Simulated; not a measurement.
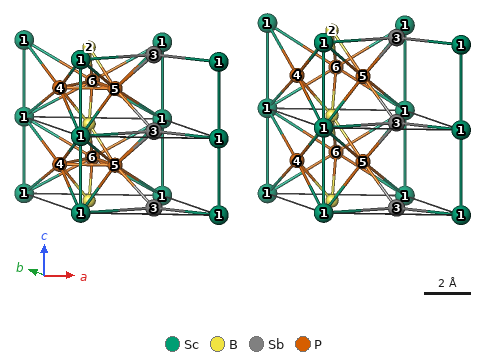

Two geometries of crystalline ScBSbP3 (a generated structure, set up in P-6m2) (coarse preliminary run), drawn at one scale. One is the start of a relaxation, the other its converged end. Style: ball-and-stick. Shown: the cell of the calculation, repeated 1 × 1 × 2 with one cell outlined, slightly off an axis.

All numbers below come from an electronic-structure code, DFT PBE, scalar-relativistic, plane waves, PAW. Settings: plane-wave cutoff 420 eV; k-point mesh 3 × 3 × 4; occupations gaussian; smearing width 0.1 eV; no spin polarisation; cell and atoms relaxed; force threshold 0.04 eV/Å; at most 70 steps.

Q: Which of the two is the end point?

A: The left one is the relaxed one. The largest moves relative to the cell, 0.28 Å, are those of P4, P5 and P6. P5 goes along [−1 1 0]. Sc and B and Sb stay in place. Cell: a = b 6.051 → 6.080 Å (+0.5 %), c 3.774 → 3.396 Å (−10.0 %). Volume −9.1 %. Some distances before and after: P4–P5 2.908 → 2.438 Å, Sc1–Sc1 3.774 → 3.396 Å, B2–P4 2.526 → 2.206 Å, Sb3–P4 2.618 → 2.703 Å. Bond angles that change, for instance: Sb3–P5–Sb3 92.2° → 77.8°. The space group stays P-6m2 (No. 187). The energy falls by 219 meV per atom in 7 accepted moves (8 points after the start). The largest force component goes from 2.2 to 0.014 eV/Å. Pressure: −5.77 GPa at the start and −0.07 GPa at the end. The SCF was repeated once at an unchanged geometry on a basis and grid sized afresh for the cell, which shifted the energy by 0.3 meV per atom at most. The run took 84 s on 1 thread of Intel(R) Xeon(R) Processor @ 2.50GHz (Skylake/Cascade Lake) (shared host), peak memory 0.41 GiB.

Limits of the set-up: the k-point mesh may be coarse for a cell with partly filled bands.
